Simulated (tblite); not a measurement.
## Geometry relaxation of C$_{5}$H$_{7}$Si (part 1 of 2)

C$_{5}$H$_{7}$Si, multiplicity 2, SMILES C[Si]1C=CC=C1, computed with GFN2-xTB geometry optimisation, gas phase (tblite 0.8.0).

It belongs to a series of runs on one base structure; here: H removed from Si.

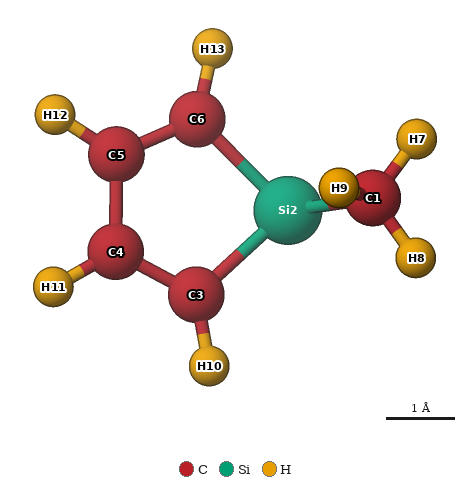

The structure as given in the input (ball-and-stick view, seen at a tilt; atoms are numbered from 1 in the order of the input).

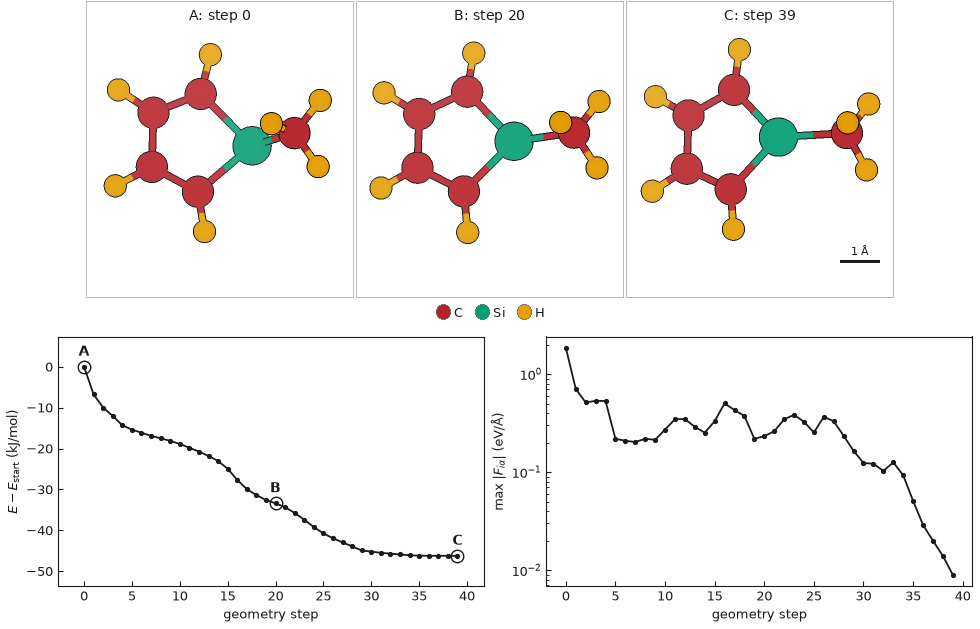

Frames of the relaxation (ball-and-stick view, seen at a tilt) above the curves, on which the letters mark them (steps are counted from 0).

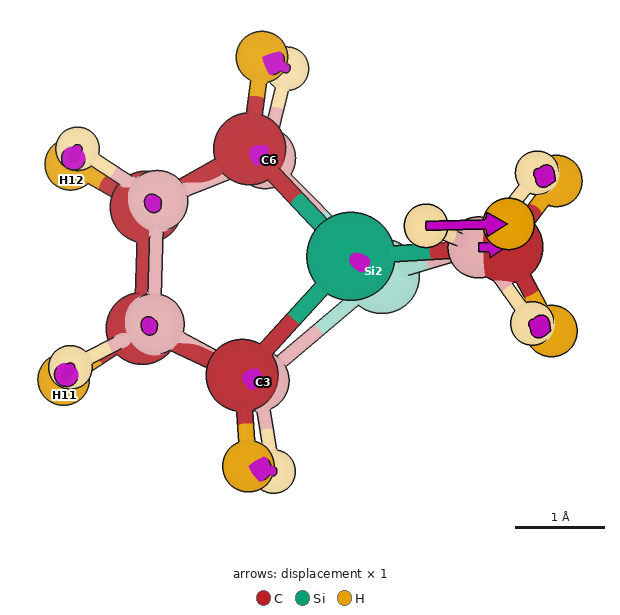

Start (faint) and end (solid) with the displacements as pink arrows, at true length (ball-and-stick view, seen at a tilt). The two geometries are laid on each other by the best rigid fit. After 39 geometry steps the energy has fallen by 46.2 kJ/mol. The largest force component goes from 1.9 to 0.009 eV/Å. The atom that moves furthest after the best rigid fit is Si2 (0.96 Å). By element the largest moves are Si 0.96 Å, H 0.96 Å, C 0.36 Å. Distances before and after: Si2–C3 1.900 → 1.834 Å, C4–C5 1.442 → 1.423 Å, C3–C4 1.354 → 1.372 Å, C1–Si2 1.871 → 1.889 Å. Among the angles that change: C1–Si2–C3 109.9° → 133.6°, C1–Si2–C6 110.9° → 133.6°, Si2–C6–H13 121.8° → 130.5°. (Atoms are counted from 1 in the order of the input.)

The input and output of the run follow.

**Input file**
```
{"job": {"kind": "relax", "xc": "GFN2-xTB", "basis": "xTB"}, "charge": 0, "multiplicity": 2}
C      2.128900     0.406500     0.285000
Si     0.731600     0.057200    -0.909200
C     -0.297700    -1.414700    -0.289500
C     -1.533400    -1.002600     0.079400
C     -1.791300     0.411600    -0.032300
C     -0.774100     1.142700    -0.524600
H      2.585000     1.378600     0.061200
H      2.904100    -0.353200     0.224700
H      1.768900     0.434400     1.321500
H      0.079400    -2.418200    -0.269900
H     -2.296000    -1.681600     0.468500
H     -2.751300     0.828900     0.246600
H     -0.758600     2.210900    -0.679100
```

The first line tells a small driver script what to run in tblite; the rest is the geometry in Å.

Command:
```bash
OMP_NUM_THREADS=1 python <driver script> task.json out
```

**The program's output**
```
step      E/eV     max force
  0    -431.74672    2.004
  1    -431.81697    0.990
  2    -431.85034    0.556
  3    -431.87155    0.625
  4    -431.89518    0.546
  5    -431.90602    0.271
  6    -431.91393    0.267
  7    -431.92179    0.226
  8    -431.92800    0.236
  9    -431.93441    0.216
 10    -431.94235    0.273
 11    -431.95187    0.386
 12    -431.96189    0.415
 13    -431.97257    0.322
 14    -431.98564    0.283
 15    -432.00500    0.340
 16    -432.03344    0.513
 17    -432.05678    0.472
 18    -432.07179    0.390
 19    -432.08439    0.233
 20    -432.09271    0.241
 21    -432.10244    0.286
 22    -432.11725    0.359
 23    -432.13418    0.386
 24    -432.15306    0.348
 25    -432.16902    0.312
 26    -432.18130    0.381
 27    -432.19187    0.333
 28    -432.20164    0.251
 29    -432.21228    0.208
 30    -432.21500    0.172
 31    -432.21817    0.122
 32    -432.22026    0.121
 33    -432.22243    0.156
 34    -432.22437    0.131
 35    -432.22538    0.057
 36    -432.22566    0.036
 37    -432.22574    0.021
 38    -432.22578    0.014
 39    -432.22581    0.009
```

**Trajectory as extended XYZ (Å, eV, eV/Å), 37 of the 40 frames kept, from step=0 to step=39**
```
13
Properties=species:S:1:pos:R:3:forces:R:3 step=0 energy=-431.74672
C     2.1289    0.4065    0.2850    0.8340   0.4540   0.3280
Si    0.7316    0.0572   -0.9092   -1.8530  -0.4220   0.6360
C    -0.2977   -1.4147   -0.2895    0.2090   0.4160  -0.2420
C    -1.5334   -1.0026    0.0794    0.3370  -0.5470  -0.0520
C    -1.7913    0.4116   -0.0323    0.1850   0.1430  -0.3420
C    -0.7741    1.1427   -0.5246    0.6440   0.3000  -0.2370
H     2.5850    1.3786    0.0612   -0.0130  -0.2860   0.1550
H     2.9041   -0.3532    0.2247    0.0450   0.0710   0.0260
H     1.7689    0.4344    1.3215    0.0360  -0.0100  -0.3730
H     0.0794   -2.4182   -0.2699   -0.3350  -0.2810   0.1170
H    -2.2960   -1.6816    0.4685    0.2410   0.2720  -0.1350
H    -2.7513    0.8289    0.2466    0.1020  -0.0780   0.0170
H    -0.7586    2.2109   -0.6791   -0.4320  -0.0320   0.1010
13
Properties=species:S:1:pos:R:3:forces:R:3 step=1 energy=-431.81697
C     2.1408    0.4129    0.2897    0.1460   0.0250  -0.0810
Si    0.7052    0.0512   -0.9001   -0.7070  -0.1080   0.6850
C    -0.2947   -1.4087   -0.2930    0.2420  -0.3050  -0.1160
C    -1.5286   -1.0104    0.0786    0.0540   0.1330  -0.0810
C    -1.7886    0.4136   -0.0372    0.2750  -0.0800  -0.3060
C    -0.7649    1.1470   -0.5279    0.0850   0.1580  -0.0270
H     2.5848    1.3745    0.0635    0.1460   0.0470   0.0680
H     2.9048   -0.3521    0.2250    0.1280   0.0130   0.0140
H     1.7694    0.4342    1.3162    0.0360   0.0150  -0.2000
H     0.0746   -2.4222   -0.2682   -0.3350  -0.0720   0.0840
H    -2.2926   -1.6777    0.4665    0.1430   0.1250  -0.0770
H    -2.7498    0.8277    0.2469    0.1540  -0.0800  -0.0160
H    -0.7648    2.2104   -0.6776   -0.3670   0.1300   0.0520
13
Properties=species:S:1:pos:R:3:forces:R:3 step=2 energy=-431.85034
C     2.1478    0.4155    0.2894   -0.1360  -0.1320  -0.2410
Si    0.6814    0.0469   -0.8822    0.1990   0.0710   0.5140
C    -0.2885   -1.4135   -0.2966   -0.2020  -0.3040   0.0810
C    -1.5259   -1.0099    0.0766    0.1630   0.1850  -0.1570
C    -1.7818    0.4125   -0.0454   -0.0800  -0.1430  -0.1040
C    -0.7602    1.1518   -0.5296   -0.1200   0.2620   0.0270
H     2.5880    1.3742    0.0656    0.1840   0.1550   0.0090
H     2.9078   -0.3515    0.2254    0.1410  -0.0100  -0.0100
H     1.7704    0.4345    1.3101    0.0450   0.0250  -0.0760
H     0.0658   -2.4250   -0.2659   -0.2130  -0.2530   0.0640
H    -2.2884   -1.6738    0.4643    0.0720   0.0690  -0.0520
H    -2.7460    0.8256    0.2466    0.2560  -0.1170  -0.0770
H    -0.7748    2.2131   -0.6760   -0.3110   0.1920   0.0210
13
Properties=species:S:1:pos:R:3:forces:R:3 step=3 energy=-431.87155
C     2.1506    0.4154    0.2855   -0.0990  -0.0920  -0.1900
Si    0.6697    0.0452   -0.8627    0.5340   0.1470   0.2900
C    -0.2893   -1.4202   -0.2973   -0.0570  -0.3190   0.0710
C    -1.5204   -1.0079    0.0725   -0.1860   0.1410  -0.0420
C    -1.7800    0.4097   -0.0519    0.0170  -0.0240  -0.0960
C    -0.7585    1.1599   -0.5305   -0.2910   0.0660   0.1260
H     2.5928    1.3763    0.0672    0.1420   0.1000  -0.0180
H     2.9119   -0.3513    0.2255    0.1150  -0.0040  -0.0320
H     1.7718    0.4351    1.3050    0.0660   0.0270  -0.0190
H     0.0569   -2.4321   -0.2633   -0.1670  -0.2980   0.0530
H    -2.2844   -1.6699    0.4619    0.0570   0.0700  -0.0620
H    -2.7390    0.8222    0.2450    0.1400  -0.0950  -0.0710
H    -0.7864    2.2179   -0.6746   -0.2720   0.2800  -0.0090
13
Properties=species:S:1:pos:R:3:forces:R:3 step=4 energy=-431.89518
C     2.1547    0.4151    0.2784    0.0970   0.0170   0.0090
Si    0.6632    0.0455   -0.8331    0.5320   0.1230  -0.0220
C    -0.2894   -1.4337   -0.2975   -0.1030  -0.0280   0.1010
C    -1.5193   -1.0043    0.0675   -0.0680   0.0200  -0.0800
C    -1.7761    0.4071   -0.0628   -0.1360  -0.0300   0.0460
C    -0.7618    1.1704   -0.5290   -0.0830   0.0730   0.0660
H     2.6013    1.3795    0.0690    0.0800   0.0050  -0.0480
H     2.9192   -0.3508    0.2248    0.0680   0.0170  -0.0590
H     1.7750    0.4363    1.2977    0.1090   0.0260   0.0350
H     0.0421   -2.4476   -0.2588   -0.1100  -0.3390   0.0370
H    -2.2780   -1.6631    0.4573   -0.1180  -0.0230  -0.0120
H    -2.7284    0.8162    0.2418   -0.0520  -0.0420  -0.0600
H    -0.8069    2.2299   -0.6730   -0.2140   0.1820  -0.0130
13
Properties=species:S:1:pos:R:3:forces:R:3 step=5 energy=-431.90602
C     2.1593    0.4155    0.2755    0.2180   0.0710   0.1370
Si    0.6674    0.0473   -0.8184    0.2190   0.0610  -0.1470
C    -0.2913   -1.4403   -0.2959    0.0850   0.0240   0.0530
C    -1.5189   -1.0023    0.0632   -0.1320  -0.0870  -0.0280
C    -1.7767    0.4050   -0.0673    0.0030   0.0780   0.0140
C    -0.7637    1.1774   -0.5275   -0.0070  -0.0530   0.0690
H     2.6069    1.3810    0.0691    0.0670  -0.0180  -0.0580
H     2.9240   -0.3502    0.2234    0.0660   0.0160  -0.0630
H     1.7787    0.4374    1.2944    0.1360   0.0270   0.0660
H     0.0325   -2.4613   -0.2558   -0.1350  -0.1720   0.0230
H    -2.2771   -1.6602    0.4548   -0.1510  -0.0290  -0.0200
H    -2.7243    0.8124    0.2392   -0.1950  -0.0020  -0.0380
H    -0.8211    2.2387   -0.6724   -0.1740   0.0840  -0.0070
13
Properties=species:S:1:pos:R:3:forces:R:3 step=6 energy=-431.91393
C     2.1663    0.4170    0.2759    0.2060   0.0770   0.1520
Si    0.6734    0.0496   -0.8105   -0.0280  -0.0070  -0.1640
C    -0.2908   -1.4449   -0.2939    0.0830   0.0800   0.0480
C    -1.5207   -1.0025    0.0595   -0.0220  -0.1080  -0.0340
C    -1.7767    0.4050   -0.0705   -0.0160   0.0480   0.0390
C    -0.7651    1.1813   -0.5252    0.0850  -0.0140   0.0310
H     2.6123    1.3821    0.0681    0.0830   0.0000  -0.0560
H     2.9288   -0.3495    0.2213    0.0900   0.0030  -0.0540
H     1.7838    0.4387    1.2934    0.1560   0.0300   0.1000
H     0.0229   -2.4734   -0.2534   -0.1420  -0.0160   0.0080
H    -2.2793   -1.6587    0.4527   -0.1610  -0.0330  -0.0330
H    -2.7250    0.8098    0.2366   -0.2090   0.0060  -0.0470
H    -0.8344    2.2461   -0.6719   -0.1240  -0.0640   0.0100
13
Properties=species:S:1:pos:R:3:forces:R:3 step=8 energy=-431.92800
C     2.1863    0.4220    0.2825   -0.0010  -0.0010  -0.0180
Si    0.6839    0.0533   -0.8049   -0.2090  -0.0550   0.0290
C    -0.2876   -1.4490   -0.2868   -0.0170   0.0680   0.0270
C    -1.5242   -1.0066    0.0515    0.0180   0.0070   0.0290
C    -1.7786    0.4060   -0.0729   -0.0290  -0.0410   0.0380
C    -0.7646    1.1868   -0.5189    0.0200  -0.0530   0.0230
H     2.6276    1.3853    0.0630    0.1050   0.0230  -0.0220
H     2.9433   -0.3484    0.2149    0.1000   0.0170  -0.0120
H     1.8027    0.4429    1.2989    0.1930   0.0370   0.1060
H    -0.0014   -2.4924   -0.2490   -0.0870   0.2190  -0.0180
H    -2.2919   -1.6579    0.4462   -0.0420   0.0160  -0.1100
H    -2.7368    0.8050    0.2284   -0.0510  -0.0310  -0.0980
H    -0.8632    2.2534   -0.6705   -0.0010  -0.2060   0.0250
13
Properties=species:S:1:pos:R:3:forces:R:3 step=9 energy=-431.93441
C     2.1958    0.4245    0.2855   -0.0760  -0.0340  -0.0980
Si    0.6852    0.0540   -0.8032   -0.1270  -0.0330   0.1580
C    -0.2864   -1.4486   -0.2824   -0.1040   0.0580   0.0200
C    -1.5262   -1.0086    0.0487   -0.0050   0.0820   0.0590
C    -1.7805    0.4058   -0.0725   -0.0440  -0.0760   0.0230
C    -0.7642    1.1871   -0.5150   -0.0650  -0.0890   0.0340
H     2.6375    1.3873    0.0597    0.0810  -0.0060  -0.0040
H     2.9527   -0.3474    0.2113    0.0610   0.0470   0.0020
H     1.8171    0.4460    1.3049    0.2040   0.0360   0.0520
H    -0.0148   -2.4955   -0.2476   -0.0210   0.2140  -0.0240
H    -2.2996   -1.6575    0.4403    0.0120   0.0220  -0.1310
H    -2.7446    0.8021    0.2219    0.0320  -0.0470  -0.1120
H    -0.8764    2.2512   -0.6694    0.0520  -0.1750   0.0200
13
Properties=species:S:1:pos:R:3:forces:R:3 step=10 energy=-431.94235
C     2.2066    0.4271    0.2876   -0.1070  -0.0510  -0.1390
Si    0.6844    0.0543   -0.7977    0.0220   0.0100   0.2720
C    -0.2871   -1.4467   -0.2767   -0.1560   0.0220   0.0100
C    -1.5292   -1.0096    0.0466   -0.0770   0.1260   0.0910
C    -1.7834    0.4043   -0.0718   -0.1040  -0.0950   0.0130
C    -0.7653    1.1853   -0.5093   -0.1210  -0.0760   0.0300
H     2.6512    1.3892    0.0556    0.0330  -0.0490   0.0080
H     2.9654   -0.3450    0.2069    0.0030   0.0740   0.0060
H     1.8392    0.4504    1.3131    0.2040   0.0330  -0.0280
H    -0.0317   -2.4956   -0.2463    0.0630   0.1540  -0.0260
H    -2.3089   -1.6564    0.4302    0.0460   0.0080  -0.1340
H    -2.7538    0.7976    0.2115    0.0900  -0.0500  -0.1120
H    -0.8917    2.2455   -0.6675    0.1040  -0.1060   0.0090
13
Properties=species:S:1:pos:R:3:forces:R:3 step=11 energy=-431.95187
C     2.2189    0.4299    0.2881   -0.0760  -0.0450  -0.1220
Si    0.6825    0.0546   -0.7852    0.1580   0.0570   0.3470
C    -0.2905   -1.4436   -0.2697   -0.1880   0.0050   0.0080
C    -1.5346   -1.0090    0.0459   -0.1170   0.1120   0.0900
C    -1.7891    0.4009   -0.0708   -0.1140  -0.0590  -0.0230
C    -0.7684    1.1818   -0.5018   -0.1590  -0.0750   0.0330
H     2.6688    1.3903    0.0507   -0.0290  -0.0800   0.0010
H     2.9811   -0.3406    0.2014   -0.0550   0.0760  -0.0060
H     1.8709    0.4567    1.3223    0.1810   0.0250  -0.1090
H    -0.0516   -2.4927   -0.2451    0.1560   0.0380  -0.0240
H    -2.3197   -1.6551    0.4151    0.0280  -0.0450  -0.1020
H    -2.7638    0.7911    0.1965    0.0670  -0.0220  -0.0850
H    -0.9089    2.2362   -0.6650    0.1480   0.0140  -0.0080
13
Properties=species:S:1:pos:R:3:forces:R:3 step=12 energy=-431.96189
C     2.2316    0.4324    0.2869    0.0040  -0.0170  -0.0500
Si    0.6810    0.0555   -0.7647    0.2110   0.0830   0.3480
C    -0.2972   -1.4399   -0.2621   -0.1270  -0.0350   0.0080
C    -1.5421   -1.0070    0.0467   -0.1630   0.0300   0.0690
C    -1.7968    0.3965   -0.0707   -0.1400  -0.0030  -0.0430
C    -0.7739    1.1768   -0.4933   -0.1130  -0.0040   0.0160
H     2.6871    1.3900    0.0453   -0.0810  -0.0730  -0.0290
H     2.9972   -0.3345    0.1954   -0.0840   0.0360  -0.0350
H     1.9085    0.4639    1.3299    0.1330   0.0170  -0.1450
H    -0.0703   -2.4888   -0.2442    0.2230  -0.0600  -0.0180
H    -2.3309   -1.6545    0.3968   -0.0260  -0.1090  -0.0540
H    -2.7740    0.7839    0.1789   -0.0180   0.0250  -0.0480
H    -0.9247    2.2264   -0.6624    0.1790   0.1120  -0.0210
13
Properties=species:S:1:pos:R:3:forces:R:3 step=13 energy=-431.97257
C     2.2450    0.4347    0.2849    0.1070   0.0190   0.0420
Si    0.6812    0.0576   -0.7364    0.1210   0.0720   0.2900
C    -0.3060   -1.4368   -0.2544   -0.0490  -0.0390   0.0230
C    -1.5524   -1.0050    0.0487   -0.1270  -0.0750   0.0050
C    -1.8074    0.3921   -0.0717   -0.0890   0.0640  -0.0720
C    -0.7809    1.1721   -0.4846   -0.0460   0.0350   0.0160
H     2.7044    1.3885    0.0392   -0.1040  -0.0200  -0.0760
H     3.0122   -0.3280    0.1885   -0.0720  -0.0400  -0.0730
H     1.9495    0.4716    1.3349    0.0680   0.0100  -0.1120
H    -0.0851   -2.4852   -0.2436    0.2560  -0.1260  -0.0070
H    -2.3429   -1.6562    0.3770   -0.1070  -0.1750   0.0020
H    -2.7849    0.7771    0.1599   -0.1510   0.0860  -0.0090
H    -0.9372    2.2179   -0.6600    0.1920   0.1890  -0.0290
13
Properties=species:S:1:pos:R:3:forces:R:3 step=14 energy=-431.98564
C     2.2624    0.4377    0.2830    0.1960   0.0520   0.1290
Si    0.6824    0.0611   -0.6964   -0.0690   0.0250   0.1830
C    -0.3176   -1.4341   -0.2449    0.0800  -0.0700   0.0450
C    -1.5663   -1.0040    0.0510   -0.1080  -0.1780  -0.0680
C    -1.8213    0.3880   -0.0745   -0.0790   0.0940  -0.0700
C    -0.7899    1.1676   -0.4743    0.0580   0.1270   0.0100
H     2.7224    1.3867    0.0305   -0.1000   0.0690  -0.1350
H     3.0284   -0.3214    0.1789   -0.0250  -0.1390  -0.1180
H     1.9987    0.4808    1.3386    0.0000   0.0050  -0.0170
H    -0.0968   -2.4828   -0.2431    0.2530  -0.1190   0.0120
H    -2.3589   -1.6618    0.3538   -0.1590  -0.1990   0.0390
H    -2.8005    0.7710    0.1376   -0.2460   0.1310   0.0100
H    -0.9473    2.2117   -0.6578    0.1980   0.2010  -0.0210
13
Properties=species:S:1:pos:R:3:forces:R:3 step=15 energy=-432.00500
C     2.2913    0.4427    0.2821    0.2360   0.0700   0.1980
Si    0.6825    0.0667   -0.6324   -0.3310  -0.0440   0.0620
C    -0.3335   -1.4320   -0.2298    0.1560  -0.0570   0.0970
C    -1.5896   -1.0054    0.0531   -0.0190  -0.2500  -0.1870
C    -1.8443    0.3831   -0.0800   -0.0030   0.1090  -0.0740
C    -0.8026    1.1637   -0.4586    0.1050   0.1470   0.0460
H     2.7471    1.3859    0.0146   -0.0770   0.1810  -0.2040
H     3.0519   -0.3147    0.1622    0.0380  -0.2480  -0.1670
H     2.0717    0.4945    1.3438   -0.0600   0.0040   0.1130
H    -0.1082   -2.4809   -0.2422    0.2270  -0.0820   0.0450
H    -2.3854   -1.6741    0.3199   -0.1750  -0.1790   0.0600
H    -2.8279    0.7646    0.1042   -0.2890   0.1560   0.0100
H    -0.9573    2.2064   -0.6548    0.1930   0.1940   0.0020
13
Properties=species:S:1:pos:R:3:forces:R:3 step=16 energy=-432.03344
C     2.3414    0.4515    0.2832    0.1420   0.0540   0.2340
Si    0.6768    0.0753   -0.5243   -0.5030  -0.0980  -0.0270
C    -0.3580   -1.4300   -0.2028    0.2230  -0.0750   0.1610
C    -1.6283   -1.0114    0.0527    0.0180  -0.2820  -0.3220
C    -1.8822    0.3767   -0.0906    0.0060   0.0740  -0.0470
C    -0.8231    1.1597   -0.4315    0.1130   0.1880   0.0880
H     2.7854    1.3882   -0.0156   -0.0760   0.2530  -0.2650
H     3.0904   -0.3088    0.1316    0.0570  -0.3180  -0.2120
H     2.1900    0.5171    1.3543   -0.0840   0.0020   0.1950
H    -0.1206   -2.4790   -0.2397    0.1640   0.0200   0.1090
H    -2.4312   -1.6977    0.2653   -0.0720  -0.0450   0.0470
H    -2.8769    0.7571    0.0496   -0.1680   0.1190  -0.0240
H    -0.9682    2.2019   -0.6498    0.1790   0.1100   0.0640
13
Properties=species:S:1:pos:R:3:forces:R:3 step=17 energy=-432.05678
C     2.3822    0.4584    0.2863   -0.0130   0.0100   0.1120
Si    0.6632    0.0815   -0.4250   -0.3900  -0.0810  -0.0610
C    -0.3772   -1.4311   -0.1780    0.1510  -0.0150   0.2040
C    -1.6633   -1.0211    0.0480    0.1390  -0.1370  -0.4300
C    -1.9163    0.3725   -0.1020    0.1090  -0.0210  -0.0320
C    -0.8407    1.1601   -0.4080    0.0320   0.0810   0.1380
H     2.8100    1.3936   -0.0464   -0.1110   0.1710  -0.2480
H     3.1185   -0.3107    0.1016   -0.0250  -0.2400  -0.2020
H     2.2853    0.5354    1.3618   -0.0530   0.0060   0.2370
H    -0.1162   -2.4756   -0.2362    0.0660   0.0720   0.1750
H    -2.4684   -1.7212    0.2210    0.0110   0.0760   0.0260
H    -2.9187    0.7552    0.0042   -0.0240   0.0530  -0.0530
H    -0.9628    2.2034   -0.6450    0.1080   0.0270   0.1340
```

Cost: the GFN2-xTB geometry optimisation behind this (13 atoms in its input) needed 0.24 s (wall time) on one thread of Intel Xeon at 2.6 GHz, with a peak memory of 0.18 GiB. The host was shared with other jobs, which can slow a run.
